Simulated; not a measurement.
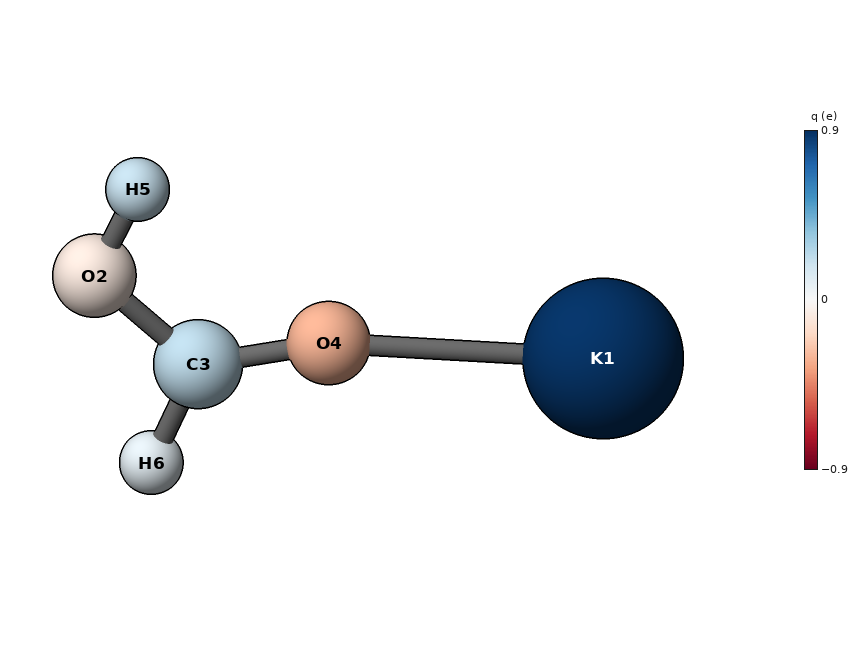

Atoms are coloured by their Mulliken charges. The species has charge +1 and is a spin singlet. The computed structure is the end point of a PBE-D4/def2-SVP optimisation. No frequency run is at hand to confirm it as a minimum. Level of theory: RKS PBE-D4/def2-SVP.

List the Mulliken charges.

```
atom  value (e)
  K1       0.87
  O2      −0.08
  C3       0.23
  O4      −0.30
  H5       0.20
  H6       0.08
```

Mulliken values depend strongly on the basis set and can even reverse the polarity of a bond.

The run behind this (6 atoms in its input) took 14 s on 2 threads (processor not recorded). The program was a development build.
